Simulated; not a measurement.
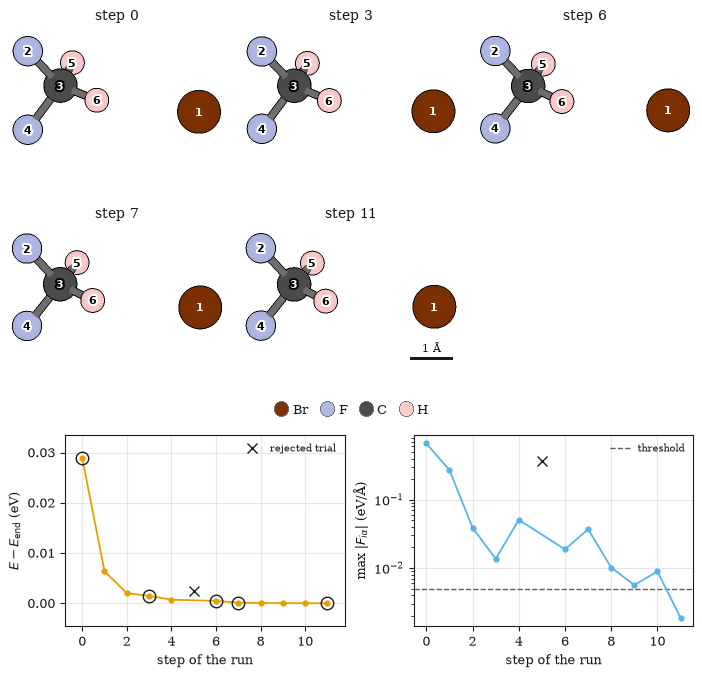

Frames of a relaxation of CH2BrF2 (charge −1), marked on the history of the run. The picture is a ball-and-stick view, seen at a tilt.

Theory: RKS PBE0-D4/def2-TZVPD.

Input
```yaml
crystal:
  periodic: [false, false, false]
  atoms:
    - {symbol: Br, position_ang: [0.263482, -0.007712, -3.030231]}
    - {symbol: F, position_ang: [0.344358, 1.112022, 1.238485]}
    - {symbol: C, position_ang: [-0.086069, 0.001869, 0.528958]}
    - {symbol: F, position_ang: [0.317162, -1.116382, 1.241780]}
    - {symbol: H, position_ang: [-1.195765, 0.015375, 0.515474]}
    - {symbol: H, position_ang: [0.356731, -0.005071, -0.494466]}
basis:
  gaussian: {orbitals: def2-TZVPD}
total_charge: -1
hamiltonian: {xc: pbe0, dispersion: d4}
relax: {f_tol: 0.005, max_steps: 200}
```

Launched with:
```bash
dft run in.yaml --threads 4 --pin off --events-out ev --progress --plain --max-ram 9574MiB
```

**What happens along the run?**

The largest moves after the best rigid fit, 0.18 Å, are those of H5 and H6. By element the largest moves are H 0.18 Å, Br 0.15 Å, F 0.08 Å, C 0.04 Å. Some distances before and after: C3–H6 1.115 → 1.093 Å, C3–F4 1.386 → 1.366 Å, C3–H5 1.110 → 1.092 Å. Over 10 accepted moves (11 points after the start) the energy falls by 0.029 eV. Largest force component: 0.66 eV/Å at the start, 0.0019 eV/Å at the end. The line search rejected the trial step at point 5 of the run, counted from 0. From step 0 to 3: H5 moves most (0.04 Å), energy −0.027 eV. From step 3 to 6: H6 moves most (0.06 Å), energy −0.001 eV. From step 6 to 7: H6 moves most (0.05 Å), energy 0.000 eV. From step 7 to 11: H atoms move most (0.04 Å), energy 0.000 eV.

```
step  E − E(0), eV  largest force component, eV/Å      note
   0        0.0000                         0.6645          
   1       -0.0225                         0.2715          
   2       -0.0269                         0.0388          
   3       -0.0274                         0.0136          
   4       -0.0282                         0.0507          
   5       -0.0265                         0.3707  rejected
   6       -0.0285                         0.0187          
   7       -0.0288                         0.0369          
   8       -0.0289                         0.0102          
   9       -0.0289                         0.0056          
  10       -0.0289                         0.0089          
  11       -0.0289                         0.0019
```

Limits of the set-up: the start holds two separate molecules, 2.5 Å apart at their closest, whose relative position is a soft coordinate.

The PBE0-D4/def2-TZVPD relaxation behind this (6 atoms in its input) took 12 s on 4 threads of AMD EPYC 9R45. The host was shared with other jobs. The program was a development build.
